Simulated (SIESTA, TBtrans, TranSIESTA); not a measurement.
# Green-function transport: 5 layers of Ta in Cu(111), on the host's in-plane sites (partly relaxed at zero bias, lead layers held), part 3 of 4

A study of how the conductance of 5 layers of Ta in Cu(111), on the host's in-plane sites (partly relaxed at zero bias, lead layers held) changes with the level of theory. The current runs along the third cell vector; the first and last atoms are layers of the leads.

SIESTA 5.4.2, TranSIESTA 5.4.2 and TBtrans 5.4.2; PBE, numerical atomic orbitals (DZP), PseudoDojo norm-conserving files converted to PSML; periodic bulk run (the session's first sound run).

So far, conductance (G₀): step 5 (transmission at zero bias) 0.365. Also open channels of the lead: step 5 0.802.

In doubt: a PseudoDojo file used here is known to give poor structures and forces (steps 7, 8, 9, 12), which bears on pressures, cells, forces and phonons.

**7. Transmission at zero bias, case periodic cell**

This step: PBE, numerical atomic orbitals (DZP), PseudoDojo norm-conserving files converted to PSML; Hamiltonian of the periodic cell between leads' self-energies (TBtrans 5.4.2).

The input, TBT.fdf:

```
TS.Voltage 0 eV
TBT.HS DEV.TSHS
%block TBT.k
  20 0 0 0.0
  0 20 0 0.0
  0 0 1 0.0
%endblock TBT.k
%block TBT.Contour.line
  from -0.62 eV to 0.62 eV
  delta 0.04 eV
  method mid-rule
%endblock TBT.Contour.line
TBT.T.Bulk true
TBT.DOS.Gf true
TBT.T.Eig 0
TBT.Elecs.Eta 0.0001 eV
%include DEV.fdf
```

Run with:

```bash
> OMP_NUM_THREADS=1 mpirun -n 4 tbtrans TBT.fdf > periodic.tbt0.out
```

Log:

```text
[set-up: chosen lines alone; mixer, timer, moment and ruler lines and repeats of a warning are left out throughout]
                           *  WELCOME TO TBtrans  *
reinit: Reading from file TBT.fdf
reinit: System Label: DEV
tbt: Number of transport k-points = 202
tbt: Electronic temperature (reference)             =  300.0000 K
tbt: No applied bias
tbt:           >> Electrodes <<
tbt: >> Left
tbt:   Chemical shift                               =    0.000000 eV
tbt:   Electronic temperature                       =  300.000000 K
[...]
tbt:   Electronic temperature                       =  300.000000 K
tbt:   Electrode self-energy imaginary Eta          =  0.1000E-03 eV
ts:              >> TBtrans contour <<
 Left principal cell is perfect!
 Right principal cell is perfect!
Region (12): [A]-device
  [ 4 -- 15 ]
  [ 1 -- 3 ]
  [ 4 -- 6 ]
  [ 16 -- 18 ]
  [ 13 -- 15 ]
Region (6): [TRI] device region
tbt: [memory] sum of electrode and sparse: 6.793 MB
tbt: Estimated file size of DEV.TBT.nc: 8.253 MB
[...]
Currents (ensure entire Fermi function window):
Left -> Right, V [V] / I [A]:  0.00000     V /  0.00000     A
Left -> Right, V [V] / P [W]:  0.00000     V /  0.00000     W
```

Run time: 46 s. Hardware: 4 MPI ranks of Arm Neoverse V1, shared host; peak memory 0.2 GiB.

One spin. Transmission against energy, zero at the Fermi level:

| energy (eV) | transmission |
| --- | --- |
| -0.600 | 0.281 |
| -0.480 | 0.333 |
| -0.440 | 0.350 |
| -0.320 | 0.363 |
| -0.240 | 0.426 |
| -0.200 | 0.409 |
| -0.120 | 0.427 |
| -0.080 | 0.405 |
| 0.000 | 0.354 |
| 0.040 | 0.372 |
| 0.080 | 0.343 |
| 0.160 | 0.386 |
| 0.200 | 0.357 |
| 0.320 | 0.376 |
| 0.480 | 0.409 |
| 0.600 | 0.432 |

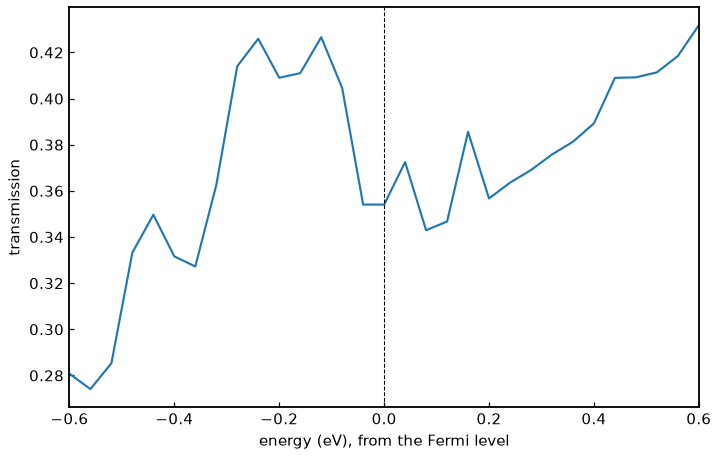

Transmission against energy.

The conductance is 0.363 G0, 0.59 % under that of the case PBE, DZP. Per area that is a resistance of 0.00204 Ω µm², or 1.12 fΩ m² once the contact resistance of the lead's 0.8022 channels (thermal mean) is taken off.

**8. Self-consistent junction, 0 V, case basis SZP, periodic cell**

This step: PBE, numerical atomic orbitals (SZP), PseudoDojo norm-conserving files converted to PSML; periodic run of the junction (SIESTA 5.4.2).

Changed here: basis SZP, periodic cell. A smaller basis is cheaper as a rule and a larger one more complete; the conductance shows what that is worth. The electrode was run again at this level first.

The input, DEV.fdf:

```
SystemLabel DEV
NumberOfAtoms 18
NumberOfSpecies 2
%block ChemicalSpeciesLabel
  1 29 Cu
  2 73 Ta
%endblock ChemicalSpeciesLabel
LatticeConstant 1.0 Ang
%block LatticeVectors
  2.573869 0.000000 0.000000
  1.286934 2.229036 0.000000
  0.000000 0.000000 43.266182
%endblock LatticeVectors
AtomicCoordinatesFormat Ang
%block AtomicCoordinatesAndAtomicSpecies
  0.000000 0.000000 1.050777 1
  1.286934 0.743012 3.152332 1
  2.573869 1.486024 5.253887 1
  0.000000 0.000000 7.353532 1
  1.286932 0.743011 9.489441 1
  2.573885 1.486033 11.645349 1
  -0.000004 -0.000002 14.277767 2
  1.286933 0.743012 17.397568 2
  2.573869 1.486024 20.582268 2
  0.000001 0.000000 23.766807 2
  1.286938 0.743014 26.886767 2
  2.573855 1.486016 29.515553 1
  0.000002 0.000001 31.674961 1
  1.286934 0.743012 33.810911 1
  2.573868 1.486024 35.910680 1
  0.000000 0.000000 38.012294 1
  1.286934 0.743012 40.113849 1
  2.573869 1.486024 42.215404 1
%endblock AtomicCoordinatesAndAtomicSpecies
XC.Functional GGA
XC.Authors PBE
PAO.BasisSize SZP
PAO.EnergyShift 0.01 Ry
PAO.SplitNorm 0.15
Mesh.Cutoff 300 Ry
ElectronicTemperature 300 K
Spin non-polarized
MaxSCFIterations 200
SCF.MustConverge true
SCF.DM.Tolerance 0.0001
SCF.H.Tolerance 0.001 eV
SCF.Mixer.Method Pulay
SCF.Mixer.Weight 0.05
SCF.Mixer.History 10
WriteMullikenPop 1
%block kgrid.MonkhorstPack
  10 0 0 0.0
  0 10 0 0.0
  0 0 2 0.0
%endblock kgrid.MonkhorstPack
%block TS.Elecs
  Left
  Right
%endblock TS.Elecs
%block TS.Elec.Left
  HS ELEC.TSHS
  DM-init bulk
  chemical-potential Left
  semi-inf-direction -A3
  electrode-position 1
  bulk true
  Eta 0.0001 eV
  Out-of-core true
  tbt.Out-of-core false
%endblock TS.Elec.Left
%block TS.Elec.Right
  HS ELEC.TSHS
  DM-init bulk
  chemical-potential Right
  semi-inf-direction +A3
  electrode-position end -1
  bulk true
  Eta 0.0001 eV
  Out-of-core true
  tbt.Out-of-core false
%endblock TS.Elec.Right
%block TS.ChemPots
  Left
  Right
%endblock TS.ChemPots
%block TS.ChemPot.Left
  mu V/2
  contour.eq
    begin
      C-Left
      T-Left
    end
%endblock TS.ChemPot.Left
%block TS.Contour.C-Left
  part circle
  from -130.0 eV + V/2 to -10 kT + V/2
  points 40
  method g-legendre
%endblock TS.Contour.C-Left
%block TS.Contour.T-Left
  part tail
  from prev to inf
  points 10
  method g-fermi
%endblock TS.Contour.T-Left
%block TS.ChemPot.Right
  mu -V/2
  contour.eq
    begin
      C-Right
      T-Right
    end
%endblock TS.ChemPot.Right
%block TS.Contour.C-Right
  part circle
  from -130.0 eV - V/2 to -10 kT - V/2
  points 40
  method g-legendre
%endblock TS.Contour.C-Right
%block TS.Contour.T-Right
  part tail
  from prev to inf
  points 10
  method g-fermi
%endblock TS.Contour.T-Right
TS.Elecs.Neglect.Principal true
TS.Contours.Eq.Pole 2.5 eV
%block TS.Contours.nEq
  neq
%endblock TS.Contours.nEq
%block TS.Contour.nEq.neq
  part line
  from -|V|/2 - 5 kT to |V|/2 + 5 kT
  delta 0.02 eV
  method mid-rule
%endblock TS.Contour.nEq.neq
Diag.ParallelOverK true
SaveElectrostaticPotential true
DM.UseSaveDM true
SolutionMethod diagon
TS.HS.Save true
```

Run with:

```bash
> OMP_NUM_THREADS=1 mpirun -n 4 siesta DEV.fdf > szp.scf0.out
```

Log:

```text
[...]
initatomlists: Number of atoms, orbitals, and projectors:     18   234   394
siesta: k-grid: Number of k-points = 116
Attempting to read DM from file... Failed...
InitMesh: MESH = 24 x 24 x 480 = 276480
[...]
iscf     Eharris(eV)        E_KS(eV)     FreeEng(eV)     dDmax    Ef(eV) dHmax(eV)
[...]
scf:   48   -75899.922328   -75899.922330   -75899.940088  0.000013 -1.836636  0.001604
   scf:   49   -75899.922330   -75899.922330   -75899.940088  0.000005 -1.836694  0.001950
   scf:   50   -75899.922327   -75899.922329   -75899.940088  0.000012 -1.836737  0.001328
   scf:   51   -75899.922326   -75899.922327   -75899.940089  0.000014 -1.836801  0.000657
[...]
SCF Convergence by DM+H criterion
max |DM_out - DM_in|         :     0.0000140672
max |H_out - H_in|      (eV) :     0.0006568606
SCF cycle converged after 51 iterations
siesta:         Total =  -75899.922327
siesta:         Fermi =      -1.836801
Job completed
```

It took 2.3 min on 4 MPI ranks; peak memory 0.86 GiB.

Counted from each run's Fermi level, the end layer's on-site energies lie 0.014 eV from those of the bulk electrode, a small step on average.

**9. T(E) at 0 V, case basis SZP, periodic cell**

This step: PBE, numerical atomic orbitals (SZP), PseudoDojo norm-conserving files converted to PSML; Hamiltonian of the periodic cell between leads' self-energies (TBtrans 5.4.2).

TBT.fdf is that of step 7.

Run with:

```bash
> OMP_NUM_THREADS=1 mpirun -n 4 tbtrans TBT.fdf > szp.tbt0.out
```

Log:

```text
[set-up: chosen lines alone; mixer, timer, moment and ruler lines and repeats of a warning are left out throughout]
                           *  WELCOME TO TBtrans  *
reinit: Reading from file TBT.fdf
reinit: System Label: DEV
tbt: Number of transport k-points = 202
tbt: Electronic temperature (reference)             =  300.0000 K
tbt: No applied bias
tbt:           >> Electrodes <<
tbt: >> Left
tbt:   Chemical shift                               =    0.000000 eV
tbt:   Electronic temperature                       =  300.000000 K
[...]
tbt:   Electronic temperature                       =  300.000000 K
tbt:   Electrode self-energy imaginary Eta          =  0.1000E-03 eV
ts:              >> TBtrans contour <<
 Left principal cell is perfect!
 Right principal cell is perfect!
Region (12): [A]-device
  [ 4 -- 15 ]
  [ 1 -- 3 ]
  [ 4 -- 6 ]
  [ 16 -- 18 ]
  [ 13 -- 15 ]
Region (6): [TRI] device region
tbt: [memory] sum of electrode and sparse: 4.102 MB
tbt: Estimated file size of DEV.TBT.nc: 5.673 MB
[...]
Currents (ensure entire Fermi function window):
Left -> Right, V [V] / I [A]:  0.00000     V /  0.00000     A
Left -> Right, V [V] / P [W]:  0.00000     V /  0.00000     W
```

It took 19 s on 4 MPI ranks; peak memory 0.2 GiB.

One spin. Transmission against energy, zero at the Fermi level:

| energy (eV) | transmission |
| --- | --- |
| -0.600 | 0.298 |
| -0.480 | 0.347 |
| -0.320 | 0.355 |
| -0.240 | 0.428 |
| -0.200 | 0.399 |
| -0.120 | 0.413 |
| -0.080 | 0.373 |
| 0.000 | 0.367 |
| 0.040 | 0.372 |
| 0.080 | 0.333 |
| 0.160 | 0.386 |
| 0.200 | 0.346 |
| 0.320 | 0.372 |
| 0.480 | 0.398 |
| 0.600 | 0.418 |

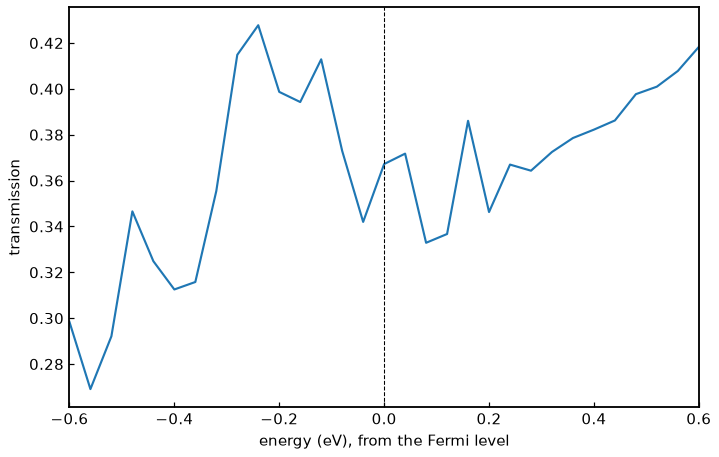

Transmission, plotted against energy.

The conductance is 0.361 G0, 1.1 % under that of the case PBE, DZP. Per area that is a resistance of 0.00205 Ω µm², or 1.13 fΩ m² once the contact resistance of the lead's 0.8022 channels (thermal mean) is taken off.

**10. Self-consistent junction, 0 V, case functional LDA, periodic cell**

This step: LDA, numerical atomic orbitals (DZP), PseudoDojo norm-conserving files converted to PSML; periodic run of the junction (SIESTA 5.4.2).

Changed here: functional LDA, periodic cell. The functional moves the levels of the channel against the Fermi level. The electrode was run again at this level first.

Changes to DEV.fdf since step 8:

```diff
@@ -34,5 +34,5 @@
 %endblock AtomicCoordinatesAndAtomicSpecies
-XC.Functional GGA
-XC.Authors PBE
-PAO.BasisSize SZP
+XC.Functional LDA
+XC.Authors PW92
+PAO.BasisSize DZP
 PAO.EnergyShift 0.01 Ry
```

Run with:

```bash
> OMP_NUM_THREADS=1 mpirun -n 4 siesta DEV.fdf > lda.scf0.out
```

Log:

```text
[...]
initatomlists: Number of atoms, orbitals, and projectors:     18   342   394
siesta: k-grid: Number of k-points = 116
Attempting to read DM from file... Failed...
InitMesh: MESH = 24 x 24 x 480 = 276480
[...]
iscf     Eharris(eV)        E_KS(eV)     FreeEng(eV)     dDmax    Ef(eV) dHmax(eV)
[...]
scf:   50   -75860.191431   -75860.191432   -75860.209404  0.000052 -2.117242  0.001908
   scf:   51   -75860.191429   -75860.191431   -75860.209404  0.000024 -2.117297  0.001526
   scf:   52   -75860.191430   -75860.191430   -75860.209404  0.000027 -2.117308  0.001086
   scf:   53   -75860.191431   -75860.191430   -75860.209404  0.000009 -2.117302  0.000721
[...]
SCF Convergence by DM+H criterion
max |DM_out - DM_in|         :     0.0000085735
max |H_out - H_in|      (eV) :     0.0007209464
SCF cycle converged after 53 iterations
siesta:         Total =  -75860.191430
siesta:         Fermi =      -2.117302
Job completed
```

Elapsed: 5.4 min, on 4 MPI ranks; peak memory 0.98 GiB.

Counted from each run's Fermi level, the end layer's on-site energies lie 0.010 eV from those of the bulk electrode, a small step on average. The largest force on an atom between the electrode layers is 0.50 eV/Å.

**11. T(E) at 0 V, case functional LDA, periodic cell**

This step: LDA, numerical atomic orbitals (DZP), PseudoDojo norm-conserving files converted to PSML; Hamiltonian of the periodic cell between leads' self-energies (TBtrans 5.4.2).

TBT.fdf is that of step 9.

Run with:

```bash
> OMP_NUM_THREADS=1 mpirun -n 4 tbtrans TBT.fdf > lda.tbt0.out
```

Log:

```text
[set-up: chosen lines alone; mixer, timer, moment and ruler lines and repeats of a warning are left out throughout]
                           *  WELCOME TO TBtrans  *
reinit: Reading from file TBT.fdf
reinit: System Label: DEV
tbt: Number of transport k-points = 202
tbt: Electronic temperature (reference)             =  300.0000 K
tbt: No applied bias
tbt:           >> Electrodes <<
tbt: >> Left
tbt:   Chemical shift                               =    0.000000 eV
tbt:   Electronic temperature                       =  300.000000 K
[...]
tbt:   Electronic temperature                       =  300.000000 K
tbt:   Electrode self-energy imaginary Eta          =  0.1000E-03 eV
ts:              >> TBtrans contour <<
 Left principal cell is perfect!
 Right principal cell is perfect!
Region (12): [A]-device
  [ 4 -- 15 ]
  [ 1 -- 3 ]
  [ 4 -- 6 ]
  [ 16 -- 18 ]
  [ 13 -- 15 ]
Region (6): [TRI] device region
tbt: [memory] sum of electrode and sparse: 6.843 MB
tbt: Estimated file size of DEV.TBT.nc: 8.253 MB
[...]
Currents (ensure entire Fermi function window):
Left -> Right, V [V] / I [A]:  0.00000     V /  0.00000     A
Left -> Right, V [V] / P [W]:  0.00000     V /  0.00000     W
```

The job ended after 46 s (4 MPI ranks; peak memory 0.21 GiB).

One spin. Table of transmission by energy, zero at the Fermi level:

| energy (eV) | transmission |
| --- | --- |
| -0.600 | 0.289 |
| -0.520 | 0.296 |
| -0.440 | 0.342 |
| -0.400 | 0.331 |
| -0.320 | 0.360 |
| -0.240 | 0.442 |
| -0.160 | 0.410 |
| -0.120 | 0.429 |
| -0.040 | 0.367 |
| 0.000 | 0.360 |
| 0.040 | 0.356 |
| 0.080 | 0.372 |
| 0.120 | 0.347 |
| 0.160 | 0.387 |
| 0.240 | 0.363 |
| 0.320 | 0.375 |
| 0.400 | 0.393 |
| 0.440 | 0.409 |
| 0.520 | 0.414 |
| 0.600 | 0.434 |

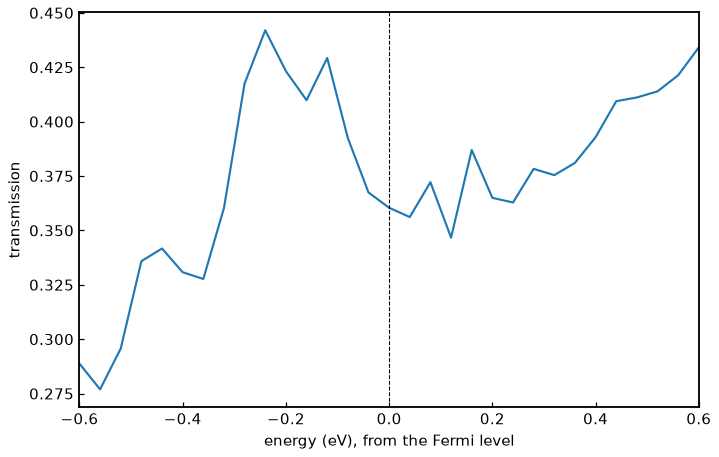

Transmission, plotted against energy.

The conductance is 0.366 G0, within 0.5 % of that of the case PBE, DZP. Per area that is a resistance of 0.00203 Ω µm², or 1.10 fΩ m² once the contact resistance of the lead's 0.7988 channels (thermal mean) is taken off.

**12. The junction at zero bias**

This step: PBE, numerical atomic orbitals (DZP), PseudoDojo norm-conserving files converted to PSML; periodic run of the junction (SIESTA 5.4.2).

 The transverse mesh named in this case acts in the transmission step alone.

Changes to DEV.fdf since step 10:

```diff
@@ -34,4 +34,4 @@
 %endblock AtomicCoordinatesAndAtomicSpecies
-XC.Functional LDA
-XC.Authors PW92
+XC.Functional GGA
+XC.Authors PBE
 PAO.BasisSize DZP
```

Run with:

```bash
> OMP_NUM_THREADS=1 mpirun -n 4 siesta DEV.fdf > dense.scf0.out
```

Log:

```text
[...]
initatomlists: Number of atoms, orbitals, and projectors:     18   342   394
siesta: k-grid: Number of k-points = 116
Attempting to read DM from file... Failed...
InitMesh: MESH = 24 x 24 x 480 = 276480
[...]
iscf     Eharris(eV)        E_KS(eV)     FreeEng(eV)     dDmax    Ef(eV) dHmax(eV)
[...]
scf:   49   -75905.047340   -75905.047342   -75905.064359  0.000115 -1.763768  0.002088
   scf:   50   -75905.047338   -75905.047340   -75905.064359  0.000042 -1.763864  0.001114
   scf:   51   -75905.047338   -75905.047339   -75905.064359  0.000005 -1.763875  0.001199
   scf:   52   -75905.047339   -75905.047339   -75905.064359  0.000010 -1.763902  0.000636
[...]
SCF Convergence by DM+H criterion
max |DM_out - DM_in|         :     0.0000102159
max |H_out - H_in|      (eV) :     0.0006358607
SCF cycle converged after 52 iterations
siesta:         Total =  -75905.047339
siesta:         Fermi =      -1.763902
Job completed
```

It took 5.1 min on 4 MPI ranks; peak memory 0.98 GiB.

Counted from each run's Fermi level, the end layer's on-site energies lie 0.013 eV from those of the bulk electrode, a small step on average. The largest force on an atom between the electrode layers is 0.61 eV/Å.

(Part 3 of 4 ends here.)

[Logs are printed without paths, hosts, clocks, repeated set-up lines and the standing remarks that a program may print on its own settings, such as how far it seeks lower states.]

[Hosts, paths, dates, database ids (printed as entryN), source tags and the programs' standing remarks are cut or masked in the printed files.]

[The hand estimate by Mott's formula is printed only where it lies within 25 % of the full integral.]
